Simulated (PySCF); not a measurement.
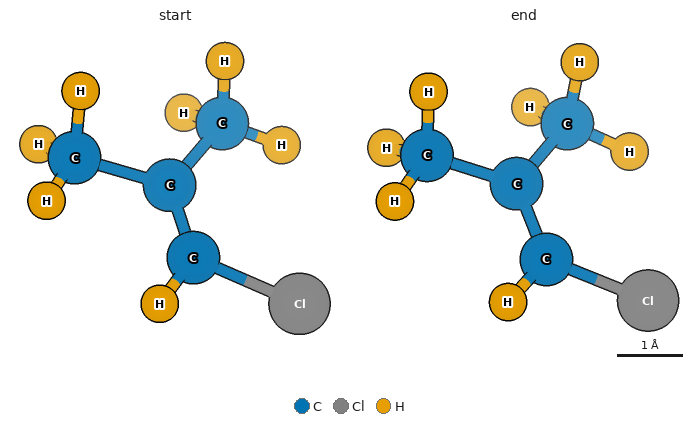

The structure of C4H7Cl before (left) and after (right) a relaxation, at one scale.

Style: ball-and-stick. Shown at a tilt.

The start comes from MMFF94s. Its atoms were then displaced at random by about 0.03 Å.

The calculation used PBE0-D3(BJ)/def2-SVP geometry optimisation, gas phase in PySCF 2.14.0, density-fitted response routines. 

**Describe what moved and what it gained.**

After 8 geometry steps the energy has fallen by 87.8 kJ/mol. An H atom moves most after the best rigid fit: 0.11 Å. By element the largest moves are H 0.11 Å, C 0.08 Å, Cl 0.06 Å. Near-neighbour distances that change, for instance: C–H 0.986 → 1.099 Å, C–Cl 1.825 → 1.730 Å, C–C 1.587 → 1.499 Å, C–C 1.270 → 1.339 Å. Among the angles between lasting bonds that change: C–C–H 131.1° → 122.5°, Cl–C–H 106.5° → 112.8°, H–C–H 113.9° → 108.2°.

Timing: the PBE0-D3(BJ)/def2-SVP geometry optimisation behind this (12 atoms in its input) took 32 s of wall time on one thread of Intel Xeon Platinum 8375C, with a peak memory of 0.45 GiB. The host was shared with other jobs, which can slow a run.
